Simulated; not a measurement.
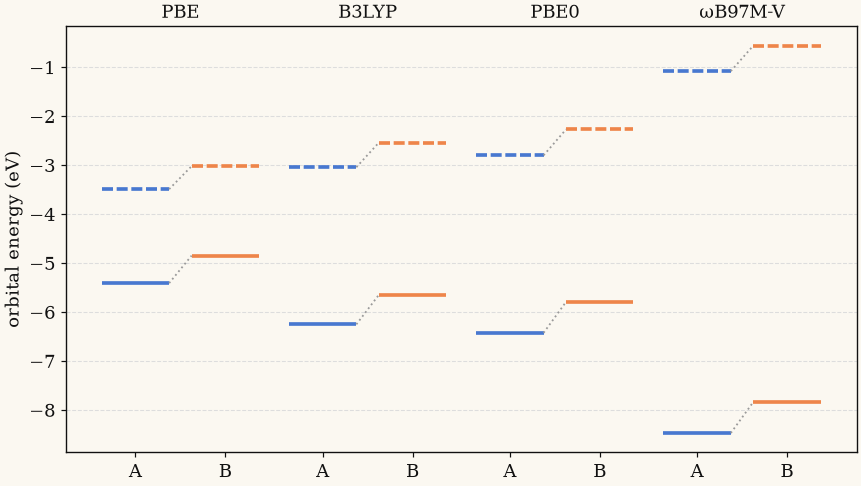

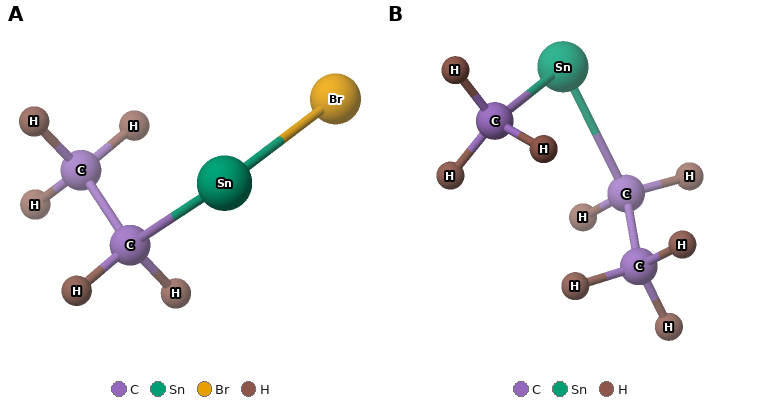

One change: A, C₂H₅BrSn (SMILES C[CH2][Sn][Br]), becomes B, C₃H₈Sn (SMILES C[CH2][Sn][CH3]). Br on Sn is replaced by CH₃. HOMO (solid) and LUMO (dashed) computed in def2-TZVPP at PBE0-D4/def2-TZVP geometries, both minima by their frequencies, gas phase.

What does the change do to HOMO and LUMO?

PBE: the HOMO rises by 0.56 eV, the LUMO rises by 0.47 eV, and the separation goes from 1.92 to 1.83 eV. B3LYP: the HOMO rises by 0.60 eV, the LUMO rises by 0.50 eV, and the separation goes from 3.21 to 3.11 eV. PBE0: the HOMO rises by 0.63 eV, the LUMO rises by 0.53 eV, and the separation goes from 3.63 to 3.52 eV. ωB97M-V: the HOMO rises by 0.63 eV, the LUMO rises by 0.52 eV, and the separation goes from 7.39 to 7.28 eV.

Do the functionals agree on the effect?

They agree on the direction for both levels; the HOMO shift lies between 0.56 and 0.63 eV and the LUMO shift between 0.47 and 0.53 eV, while the separations themselves differ by up to 5.5 eV between functionals.

Note: core potentials past krypton; spin-orbit coupling is left out, and with Sn it can shift these values; one conformer of each flexible molecule.
